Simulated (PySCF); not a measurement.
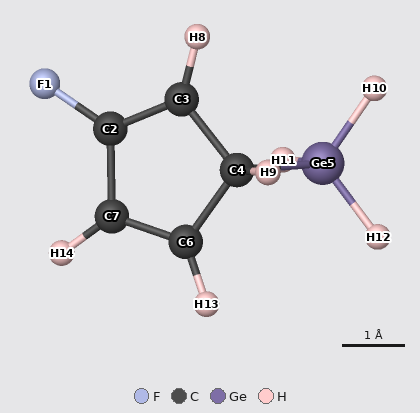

Figure 1. The starting structure (ball-and-stick view, seen at a tilt; atoms are numbered from 1 in the order of the input). Sticks mark near contacts. Bond lengths as drawn: C–C 1.35 to 1.48 Å, C–F 1.34 Å, C–Ge 2.00 Å, C–H 1.07 to 1.09 Å and Ge–H 1.49 to 1.50 Å.

Geometry relaxation, with input and output: C5H7FGe

System: C5H7FGe, SMILES FC1=C[C@H]([GeH3])C=C1.
Method: B3LYP-D3(BJ)/def2-SVP geometry optimisation from the GFN2-xTB point and Hessian, gas phase (PySCF 2.14.0).

**Input file**
```
{"job": {"xc": "B3LYP", "basis": "def2-SVP", "kind": "refine"}, "charge": 0, "multiplicity": 1}
F      3.869346     1.061648     1.887040
C      2.853278     0.992220     1.010712
C      1.585502     0.639240     1.295415
C      0.827623     0.652729     0.027579
Ge     0.470167    -1.258562    -0.452344
C      1.800699     1.151653    -0.966316
C      3.003100     1.308975    -0.378698
H      1.174795     0.384391     2.254360
H     -0.126138     1.176681     0.056359
H     -0.438376    -1.879068     0.564014
H      1.755147    -2.010829    -0.499944
H     -0.203557    -1.335119    -1.789065
H      1.553517     1.337505    -1.996327
H      3.924185     1.626340    -0.831308
```

The first line tells a small driver script what to run in PySCF; the rest is the geometry in Å.

Launch command:
```bash
OMP_NUM_THREADS=1 python <driver script> task.json out
```

**Output**
```
step      E/eV     max force
  0    -64521.68422   1.0352
  1    -64521.79731   0.1432
  2    -64521.79964   0.0186
  3    -64521.79966   0.0052
```

**Trajectory as extended XYZ (Å, eV, eV/Å), 4 frames, from step=0 to step=3**
```
14
Properties=species:S:1:pos:R:3:forces:R:3 step=0 energy=-64521.68422
F     3.8693    1.0616    1.8870   -0.2200  -0.0210  -0.2840
C     2.8533    0.9922    1.0107    0.6460   0.0550   0.8070
C     1.5855    0.6392    1.2954   -0.3190  -0.0790   0.2850
C     0.8276    0.6527    0.0276    0.1590  -0.2590  -0.0030
Ge    0.4702   -1.2586   -0.4523   -0.0890   0.5430   0.0940
C     1.8007    1.1517   -0.9663   -0.3320   0.0590  -0.3180
C     3.0031    1.3090   -0.3787    0.3620   0.1340  -0.0760
H     1.1748    0.3844    2.2544   -0.1270  -0.1680   0.5230
H    -0.1261    1.1767    0.0564   -0.4440   0.1200  -0.0460
H    -0.4384   -1.8791    0.5640   -0.5220  -0.2810   0.6270
H     1.7551   -2.0108   -0.4999    0.8450  -0.3480   0.0050
H    -0.2036   -1.3351   -1.7891   -0.3910   0.0270  -0.7720
H     1.5535    1.3375   -1.9963   -0.0650   0.0710  -0.5580
H     3.9242    1.6263   -0.8313    0.4990   0.1450  -0.2830
14
Properties=species:S:1:pos:R:3:forces:R:3 step=1 energy=-64521.79731
F     3.8767    1.1304    1.8986   -0.0190  -0.0020   0.0210
C     2.8649    1.0325    1.0357    0.0360  -0.0110   0.0280
C     1.5996    0.6313    1.3143   -0.0060  -0.0430   0.1040
C     0.8530    0.6221    0.0250   -0.1390  -0.0300  -0.0170
Ge    0.4301   -1.2814   -0.4645   -0.0040  -0.0440  -0.0040
C     1.8230    1.1505   -0.9760    0.0090  -0.0060  -0.0880
C     3.0221    1.3529   -0.3705    0.0260   0.0160  -0.0480
H     1.2033    0.3366    2.2839    0.0020   0.0010   0.0120
H    -0.1219    1.1390    0.0402    0.0120  -0.0090  -0.0030
H    -0.5139   -1.8786    0.6119    0.0800   0.0530  -0.0880
H     1.7569   -2.0688   -0.5221   -0.0910   0.0430   0.0010
H    -0.2862   -1.3147   -1.8415    0.0620   0.0090   0.1160
H     1.5888    1.3064   -2.0290    0.0030   0.0080  -0.0140
H     3.9528    1.6895   -0.8246    0.0280   0.0150  -0.0190
14
Properties=species:S:1:pos:R:3:forces:R:3 step=2 energy=-64521.79964
F     3.8730    1.1114    1.8968    0.0170   0.0030   0.0070
C     2.8619    1.0224    1.0326   -0.0050   0.0020   0.0050
C     1.5940    0.6307    1.3158    0.0000   0.0070  -0.0050
C     0.8436    0.6280    0.0257   -0.0110   0.0080   0.0000
Ge    0.4392   -1.2750   -0.4609   -0.0040  -0.0170  -0.0050
C     1.8168    1.1515   -0.9789   -0.0030   0.0050   0.0030
C     3.0191    1.3445   -0.3751    0.0160   0.0030  -0.0050
H     1.1999    0.3395    2.2877   -0.0020  -0.0020  -0.0050
H    -0.1309    1.1439    0.0404    0.0000  -0.0070  -0.0010
H    -0.5008   -1.8740    0.6075    0.0050   0.0020  -0.0060
H     1.7666   -2.0510   -0.5122   -0.0100   0.0040   0.0000
H    -0.2671   -1.3132   -1.8347    0.0020  -0.0020   0.0070
H     1.5822    1.3135   -2.0313   -0.0020  -0.0040   0.0010
H     3.9519    1.6758   -0.8318   -0.0050  -0.0020   0.0030
14
Properties=species:S:1:pos:R:3:forces:R:3 step=3 energy=-64521.79966
F     3.8734    1.1181    1.8993   -0.0050   0.0000  -0.0010
C     2.8626    1.0259    1.0344   -0.0010   0.0000  -0.0030
C     1.5952    0.6310    1.3158    0.0000  -0.0010   0.0000
C     0.8456    0.6259    0.0249    0.0040   0.0020   0.0010
Ge    0.4369   -1.2769   -0.4620    0.0030   0.0030   0.0010
C     1.8193    1.1509   -0.9787    0.0010  -0.0010  -0.0010
C     3.0208    1.3472   -0.3737   -0.0050  -0.0010   0.0010
H     1.2001    0.3379    2.2867    0.0010   0.0020  -0.0010
H    -0.1293    1.1408    0.0388    0.0010   0.0000   0.0000
H    -0.5001   -1.8741    0.6090   -0.0020  -0.0010   0.0030
H     1.7609   -2.0566   -0.5194    0.0030  -0.0020   0.0000
H    -0.2750   -1.3124   -1.8322    0.0000   0.0000  -0.0020
H     1.5855    1.3100   -2.0318    0.0010   0.0010   0.0030
H     3.9533    1.6800   -0.8294   -0.0010   0.0000   0.0000
```

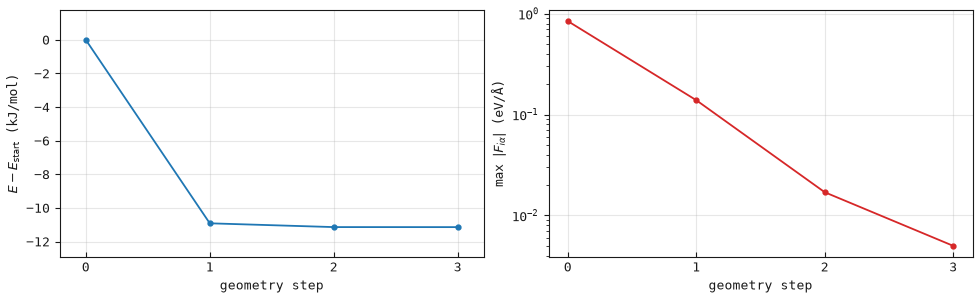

Figure 2. Progress of the relaxation, step by step (steps are counted from 0).

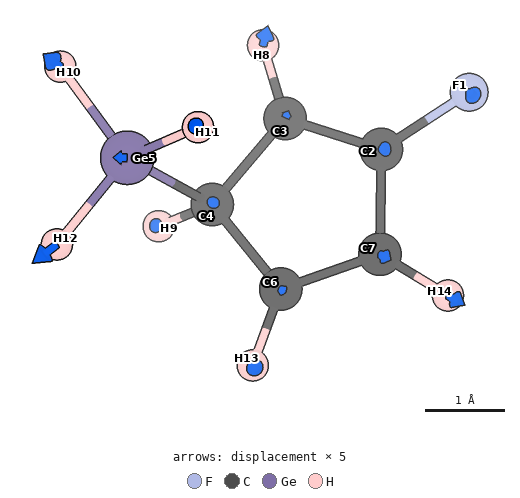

Figure 3. The starting structure with the displacements as blue arrows, magnified 5 times (ball-and-stick view, seen at an oblique angle). The two geometries are laid on each other by the best rigid fit. Over 3 geometry steps the energy falls by 11.1 kJ/mol. Largest force component: 0.84 eV/Å at the start, 0.005 eV/Å at the end. The largest move after the best rigid fit is that of H12, 0.087 Å. Largest moves by element: H 0.087 Å, F 0.058 Å, C 0.042 Å, Ge 0.039 Å. Distances before and after: Ge5–H11 1.490 → 1.538 Å, Ge5–H10 1.498 → 1.543 Å, C2–C7 1.433 → 1.453 Å, C3–C4 1.477 → 1.493 Å. Among the angles that change: Ge5–C4–H9 108.0° → 105.4°. (Atoms are counted from 1 in the order of the input.)

**Key numbers**

| quantity | value |
| --- | --- |
| outcome | converged |
| total energy | −2371.132423 hartree |
| hardware | 1 CPU thread, shared host |
| wall time | 54 s |
| peak memory | 0.62 GiB |

Hardware used: one thread of Arm Neoverse V2. The machine was shared with other jobs.
